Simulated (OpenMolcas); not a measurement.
# PH3O (charge −1): single-point calculation (part 1 of 2)

The run: single-point calculation of PH3O, charge −1, multiplicity 2. Method and program: HF/def-SVP, UHF, PCM solvent acetone (OpenMolcas 26.06).

The geometry is that of the parent species in another charge or spin state. The geometry comes from this level: GFN2-xTB.

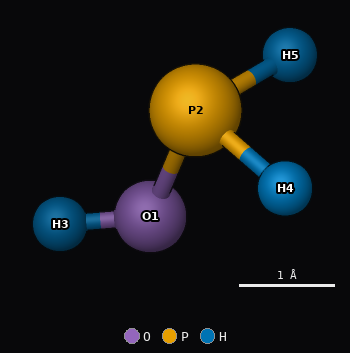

*The input geometry (ball-and-stick view, seen at a tilt; atoms are numbered from 1 in the order of the input).*

Bond lengths as drawn: H–O 0.96 Å, H–P 1.40 Å and O–P 1.64 Å.

The input:
```
&GATEWAY
 COORD
 input.xyz
 BASIS
 def-SVP
 GROUP
 Full
 RICD
 RF-INPUT
 PCM-Model
 Solvent=acetone
 End of RF-Input

&SEWARD

&SCF
 UHF
 CHARGE
 -1
 SPIN
 2
 PRORBITALS
 1 2
```

File input.xyz:
```
5

O      0.326920    -0.538490     0.764510
P      0.075570     0.235390    -0.665060
H      1.103530    -1.099890     0.760040
H     -1.287490    -0.081570    -0.762230
H     -0.218530     1.484560    -0.097260
```

Machine: 1 thread of Arm Neoverse V1, 24 GiB of memory available, shared host.

Run as:
```bash
export MOLCAS_MEM=1860
pymolcas run.input > run.log
```

Output:
```
--- Start Module: gateway ---

                                              &GATEWAY

                       available to each process: 1.9 GB of memory, 1 thread

++    Symmetry information:
      ---------------------

                    Character Table for C1

                             E
                    a        1  x, y, xy, Rz, z, xz, Ry, yz, Rx, I
--

++    Basis set information:
      ----------------------

      Basis set label: O.DEF-SVP.........

      Electronic valence basis set:
      ------------------
      Associated Effective Charge   8.000000 au
      Associated Actual Charge      8.000000 au
      Nuclear Model: Point charge

      Shell  nPrim  nBasis  Cartesian Spherical Contaminant
         s       7       3        X
         p       4       2        X
         d       1       1                 X

      Basis set label: P.DEF-SVP.........

      Electronic valence basis set:
      ------------------
      Associated Effective Charge  15.000000 au
      Associated Actual Charge     15.000000 au
      Nuclear Model: Point charge

      Shell  nPrim  nBasis  Cartesian Spherical Contaminant
         s      10       4        X
         p       7       3        X
         d       1       1                 X

      Basis set label: H.DEF-SVP.........

      Electronic valence basis set:
      ------------------
      Associated Effective Charge   1.000000 au
      Associated Actual Charge      1.000000 au
      Nuclear Model: Point charge

      Shell  nPrim  nBasis  Cartesian Spherical Contaminant
         s       4       2        X
         p       1       1        X
--

++    Molecular structure info:
      -------------------------

                    ************************************************
                    **** Cartesian Coordinates / bohr, angstrom ****
                    ************************************************

     Center  Label                x              y              z                     x              y              z
        1      O1               0.617789      -1.017599       1.444715              0.326920      -0.538490       0.764510
        2      P2               0.142807       0.444823      -1.256781              0.075570       0.235390      -0.665060
        3      H3               2.085369      -2.078491       1.436267              1.103530      -1.099890       0.760040
        4      H4              -2.433003      -0.154145      -1.440406             -1.287490      -0.081570      -0.762230
        5      H5              -0.412962       2.805412      -0.183795             -0.218530       1.484560      -0.097260

                    ***************************************
                    *    InterNuclear Distances / bohr    *
                    ***************************************

               1 O1            2 P2            3 H3            4 H4            5 H5
    1 O1       0.000000
    2 P2       3.108434        0.000000
    3 H3       1.810899        4.170512        0.000000
    4 H4       4.286818        2.650901        5.691577        0.000000
    5 H5       4.281343        2.651897        5.720032        3.797185        0.000000

                    *******************************************
                    *    InterNuclear Distances / angstrom    *
                    *******************************************

               1 O1            2 P2            3 H3            4 H4            5 H5
    1 O1       0.000000
    2 P2       1.644913        0.000000
    3 H3       0.958287        2.206940        0.000000
    4 H4       2.268486        1.402797        3.011853        0.000000
    5 H5       2.265589        1.403324        3.026911        2.009384        0.000000

                    **************************************
                    *    Valence Bond Angles / degree    *
                    **************************************
                          Atom centers                 Phi
                      4 H4       2 P2       5 H5        91.46
--

            Nuclear Potential Energy             62.28243367 au

--- Stop Module: gateway /rc=_RC_ALL_IS_WELL_ ---

--- Start Module: seward ---

                                              &SEWARD

                       available to each process: 1.9 GB of memory, 1 thread

               SEWARD will generate:
                  Multipole Moment integrals up to order  2
                  Kinetic Energy integrals
                  Nuclear Attraction integrals (point charge)
                  One-Electron Hamiltonian integrals
                  Velocity integrals
                  Reaction Field integrals (PCM)
                  Orbital angular momentum around (  0.2708  -0.0384  -0.3202 )
                  Velocity quadrupole around (  0.2708  -0.0384  -0.3202 )
                  RI decomposed two-electron repulsion integrals stored Cholesky style
                   - acCD auxiliary basis
                   - CD Threshold:   1.00E-04

                   Integrals are discarded if absolute value <: 1.00E-14
                   Integral cutoff threshold is set to       <: 1.00E-16

            Nuclear Potential Energy             62.28243367 au

      Basis set specifications :
      Symmetry species         a
      Basis functions           47

--- Stop Module: seward /rc=_RC_ALL_IS_WELL_ ---

--- Start Module: scf ---

                                                &SCF

                       available to each process: 1.9 GB of memory, 1 thread

++    Input section:
      --------------

      Header of the integral files:

      Cartesian coordinates in angstrom:
      -----------------------------------------------------
      No.  Label        X            Y            Z
      -----------------------------------------------------
       1   O1         0.32692000  -0.53849000   0.76451000
       2   P2         0.07557000   0.23539000  -0.66506000
       3   H3         1.10353000  -1.09989000   0.76004000
       4   H4        -1.28749000  -0.08157000  -0.76223000
       5   H5        -0.21853000   1.48456000  -0.09726000
      -----------------------------------------------------
      Nuclear repulsion energy =   62.28243367
--

++    Orbital specifications:
      -----------------------

      Symmetry species               1
                                     a
      Frozen orbitals                0
      Start temperature = 0.500
      End temperature   = 0.010
      Temperature Factor= 0.460
      Deleted orbitals               0
      Total number of orbitals      47
      Number of basis functions     47
--

      Molecular charge                          -1.000

      Polarizable Continuum Model (PCM) activated
      Solvent: acetone
      Version: Dielectric
      Average area for surface element on the cavity boundary: 0.4000 angstrom^2
      Minimum radius for added spheres: 0.2000 angstrom
      Calculation type: equilibrium

++    Optimization specifications:
      ----------------------------

      SCF Algorithm: LK-RI/DF USCF
      LK screening threshold:                     4.50E-02
      Local-Exchange (LK) algorithm.
       - the density matrix is decomposed
      The actual AO density is used
      Number of density matrices in core                 5
      Maximum number of NDDO SCF iterations            400
      Maximum number of HF SCF iterations              400
      Threshold for SCF energy change             1.00E-09
      Threshold for density matrix                1.00E-04
      Threshold for Fock matrix                   1.50E-04
      Threshold for linear dependence             1.00E-09
      Threshold at which DIIS is turned on        1.50E-01
      Maximum depth in the DIIS procedure                5
      Maximum depth in the BFGS Hessian update          30
      Threshold at which QNR/C2DIIS is turned on  7.50E-02
      Threshold for Norm(delta) (QNR/C2DIIS)      1.00E-03
      All orbitals punched on: UHFORB
--

      Input vectors read from INPORB
      Orbital file label: *Guess orbitals

++ Convergence information
                               UHF SCF        iterations: Energy and convergence statistics

Iter     Tot. SCF        One-elec.       Two-elec.     Energy      Max Dij or  Max Fij      DNorm      TNorm      AccCon     Time
         Energy          Energy          Energy        Change      Delta Norm                                                in Sec.
   1  -413.908719704  -565.866213726   156.998380096   0.00E+00    2.05E-01*   1.10E+00*    8.48E+00   6.59E+01   None         0.
   2  -415.211509532  -563.311878823   153.141255366  -1.30E+00*   7.75E-02*   5.07E-02*    1.29E+01   6.50E+01   EDIIS        0.
   3  -416.697761175  -568.853218625   157.196343525  -1.49E+00*   9.67E-02*   6.80E-02*    8.23E+00   6.60E+01   EDIIS        0.
   4  -417.014230004  -567.178609806   155.205265876  -3.16E-01*   5.28E-02*   5.95E-02*    8.18E+00   6.56E+01   EDIIS        0.
   5  -417.112069438  -568.495856660   156.424673296  -9.78E-02*   5.35E-02*   4.58E-02*    8.55E+00   6.58E+01   EDIIS        0.
   6  -417.135327622  -567.715909525   155.621467977  -2.33E-02*   5.78E-02*   3.25E-02*    8.64E+00   6.57E+01   EDIIS        0.
   7  -417.137759889  -568.282422565   156.185548750  -2.43E-03*   3.25E-02*   2.09E-02*    8.49E+00   6.58E+01   EDIIS        0.

       Fermi aufbau procedure completed!
      nOcc(alpha)=   14
      nOcc(beta) =   13

   8  -417.138790175  -567.954559708   155.856655607  -1.03E-03*   3.16E-02*   8.78E-03*    8.48E+00   6.57E+01   c2DIIS       0.
   9  -417.139357522  -568.107491133   156.009019685  -5.67E-04*   3.19E-02*   4.12E-03*    8.45E+00   6.58E+01   QNRc2DIIS    0.
  10  -417.139534918  -568.115108705   156.016459861  -1.77E-04*   1.07E-01*   3.07E-03*    8.43E+00   6.58E+01   QNRc2DIIS    0.
  11  -417.139768326  -568.173947356   156.075065105  -2.33E-04*   8.75E-03*   7.78E-04*    8.39E+00   6.58E+01   QNRc2DIIS    0.
  12  -417.139782786  -568.155034296   156.056137584  -1.45E-05*   1.01E-02*   5.11E-04*    8.40E+00   6.58E+01   QNRc2DIIS    0.
  13  -417.139790080  -568.160439262   156.061535257  -7.29E-06*   6.93E-03*   3.42E-04*    8.41E+00   6.58E+01   QNRc2DIIS    0.
  14  -417.139791761  -568.162295754   156.063390067  -1.68E-06*   3.88E-03*   1.47E-04     8.41E+00   6.58E+01   QNRc2DIIS    0.
  15  -417.139792404  -568.161996817   156.063090487  -6.43E-07*   1.54E-03*   5.40E-05     8.41E+00   6.58E+01   QNRc2DIIS    0.
  16  -417.139792472  -568.161517389   156.062610991  -6.82E-08*   5.66E-04    2.09E-05     8.41E+00   6.58E+01   QNRc2DIIS    0.
  17  -417.139792492  -568.161818069   156.062911651  -1.98E-08*   1.74E-04    1.13E-05     8.42E+00   6.58E+01   QNRc2DIIS    0.
  18  -417.139792495  -568.161634813   156.062728393  -2.61E-09*   2.37E-04    9.59E-06     8.42E+00   6.58E+01   QNRc2DIIS    0.
  19  -417.139792497  -568.161597599   156.062691176  -2.44E-09*   1.66E-04    7.07E-06     8.42E+00   6.58E+01   QNRc2DIIS    0.
  20  -417.139792498  -568.161565403   156.062658979  -9.85E-10    3.60E-05    4.97E-06     8.42E+00   6.58E+01   QNRc2DIIS    0.

       Convergence after  20 Iterations
--

 *****************************************************************************************************************************
 *                                             SCF/KS-DFT Program, Final results                                             *
 *                                                       Final Results                                                       *
 *****************************************************************************************************************************

::    Total SCF energy                               -417.1397924981
      One-electron energy                            -568.1615654027
      Two-electron energy                             156.0626589787
      Nuclear repulsion energy                         -5.0408860741
      Kinetic energy (interpolated)                   417.2349389909
      Virial theorem                                    0.9997719594
      Total spin, S(S+1)                                0.7586985627
      Total spin, S                                     0.5043398642
      Max non-diagonal density matrix element           0.0000329457
      Max non-diagonal Fock matrix element              0.0000027140

      All orbitals with orbital energies smaller than  E(LUMO)+0.5 are printed

++    Molecular orbitals:
      -------------------

      Title: UHF orbitals (alpha)

      Molecular orbitals for symmetry species 1: a

      Basis set list:
        1 O1     1s                 11 O1     *d1-               21 P2     *px                31 P2     *d1+               41 H4     *py
        2 O1     2s                 12 O1     *d0                22 P2     2py                32 P2     *d2+               42 H4     *pz
        3 O1     *s                 13 O1     *d1+               23 P2     3py                33 H3     1s                 43 H5     1s
        4 O1     2px                14 O1     *d2+               24 P2     *py                34 H3     *s                 44 H5     *s
        5 O1     *px                15 P2     1s                 25 P2     2pz                35 H3     *px                45 H5     *px
        6 O1     2py                16 P2     2s                 26 P2     3pz                36 H3     *py                46 H5     *py
        7 O1     *py                17 P2     3s                 27 P2     *pz                37 H3     *pz                47 H5     *pz
        8 O1     2pz                18 P2     *s                 28 P2     *d2-               38 H4     1s
        9 O1     *pz                19 P2     2px                29 P2     *d1-               39 H4     *s
       10 O1     *d2-               20 P2     3px                30 P2     *d0                40 H4     *px

  Index Energy  Occupation Coefficients ...

    1  -79.8557    1.0000         15 P2     1s     ( 0.995),

    2  -20.4692    1.0000          1 O1     1s     ( 0.990),

    3   -7.4157    1.0000         16 P2     2s     ( 1.028),

    4   -5.3200    1.0000         19 P2     2px    ( 0.486),    22 P2     2py    (-0.602),    25 P2     2pz    ( 0.611),

    5   -5.3151    1.0000         19 P2     2px    ( 0.527),    22 P2     2py    ( 0.764),

    6   -5.3134    1.0000         19 P2     2px    (-0.677),    25 P2     2pz    ( 0.699),

    7   -1.2739    1.0000          1 O1     1s     ( 0.279),     2 O1     2s     ( 0.552),     3 O1     *s     ( 0.350),

    8   -0.7759    1.0000         16 P2     2s     ( 0.357),    17 P2     3s     ( 0.509),

    9   -0.5856    1.0000          3 O1     *s     (-0.231),     4 O1     2px    ( 0.350),     5 O1     *px    ( 0.207),     6 O1     2py    (-0.269),
                                  17 P2     3s     ( 0.196),    33 H3     1s     ( 0.308),

   10   -0.5296    1.0000          8 O1     2pz    ( 0.468),     9 O1     *pz    ( 0.352),

   11   -0.5158    1.0000          4 O1     2px    ( 0.241),     5 O1     *px    ( 0.189),     6 O1     2py    ( 0.321),     7 O1     *py    ( 0.253),
                                  23 P2     3py    ( 0.164),    38 H4     1s     (-0.191),    43 H5     1s     ( 0.190),

   12   -0.3888    1.0000          4 O1     2px    ( 0.238),     5 O1     *px    ( 0.212),     6 O1     2py    ( 0.337),     7 O1     *py    ( 0.300),
                                  38 H4     1s     ( 0.260),    39 H4     *s     ( 0.221),    43 H5     1s     (-0.263),    44 H5     *s     (-0.226),

   13   -0.3112    1.0000         18 P2     *s     (-0.605),

   14   -0.0739    1.0000          3 O1     *s     (-0.735),    21 P2     *px    ( 0.571),    24 P2     *py    (-0.659),    27 P2     *pz    ( 0.597),
                                  39 H4     *s     ( 0.404),    44 H5     *s     ( 0.423),

   15    0.2400    0.0000         21 P2     *px    ( 0.708),    24 P2     *py    ( 1.070),    39 H4     *s     ( 1.116),    44 H5     *s     (-1.169),

   16    0.2440    0.0000          3 O1     *s     ( 0.773),    18 P2     *s     (-1.166),    21 P2     *px    ( 0.845),    34 H3     *s     (-1.138),
                                  39 H4     *s     ( 1.115),    44 H5     *s     ( 1.043),

   17    0.2867    0.0000         18 P2     *s     (-1.667),    27 P2     *pz    (-0.922),    34 H3     *s     ( 1.151),    39 H4     *s     ( 1.040),
                                  44 H5     *s     ( 1.044),

   18    0.5352    0.0000         38 H4     1s     ( 0.591),    39 H4     *s     (-1.004),    43 H5     1s     (-0.592),    44 H5     *s     ( 0.979),

   19    0.5587    0.0000         17 P2     3s     ( 2.414),    18 P2     *s     (-4.211),

   20    0.7397    0.0000         18 P2     *s     (-0.557),    27 P2     *pz    (-0.432),    30 P2     *d0    (-0.350),    31 P2     *d1+   ( 0.351),
                                  33 H3     1s     (-0.532),    34 H3     *s     ( 0.458),    38 H4     1s     ( 0.621),    43 H5     1s     ( 0.621),

--

      All orbitals with orbital energies smaller than  E(LUMO)+0.5 are printed

++    Molecular orbitals:
      -------------------

      Title: UHF orbitals (beta)

      Molecular orbitals for symmetry species 1: a
```

Timing: the OpenMolcas run behind this (5 atoms in its input) took 4.5 s on one thread of Arm Neoverse V1. The machine was shared with other jobs.
